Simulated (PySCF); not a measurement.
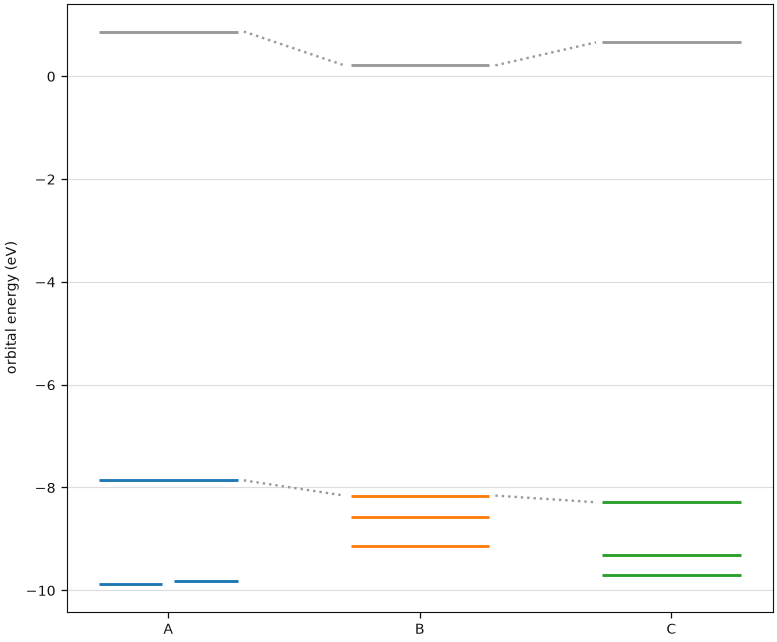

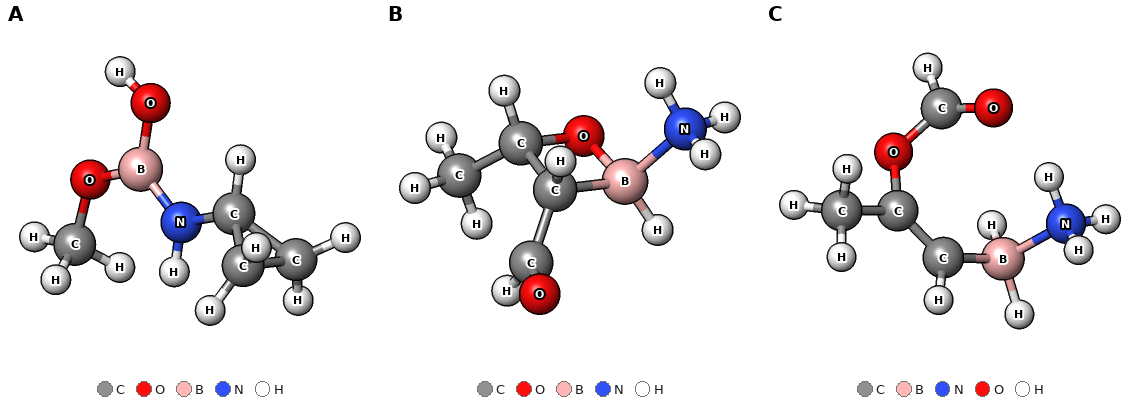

Related molecules: A is C₄H₁₀BNO₂, SMILES COB(O)NC1CC1; B is C₄H₁₀BNO₂, SMILES C[C@@H]1O[B@@H-]([NH3+])[C@@H]1C=O; C is C₄H₁₀BNO₂, SMILES C/C(=C/[BH2-][NH3+])OC=O. Frontier orbital energies, CAM-B3LYP/def2-SVPD with PySCF 2.14.0, at a GFN2-xTB geometry (no frequency check); drawn are at most three filled levels and, in grey, the LUMO with any level within 0.03 eV of it; dotted lines join the HOMOs and the LUMOs.

### What does the change do to the frontier levels?

From A to B the HOMO falls by 0.30 eV and the LUMO falls by 0.66 eV, so the separation goes from 8.73 to 8.37 eV. From A to C the HOMO falls by 0.43 eV and the LUMO falls by 0.21 eV, so the separation goes from 8.73 to 8.95 eV.

Caveats, for all or some of the runs: empty levels above zero depend strongly on the basis; one conformer of a flexible molecule; the tight-binding geometry is rougher than a DFT one and adds to the error.

Time and hardware: 3 timed runs behind this (TDDFT CAM-B3LYP/def2-SVPD; inputs of 18 atoms) needed 30 s to 2.4 min of wall time each, on one thread of AMD EPYC 9R45 or Intel Xeon at 2.5 GHz. The hosts were shared with other jobs, which can slow a run.
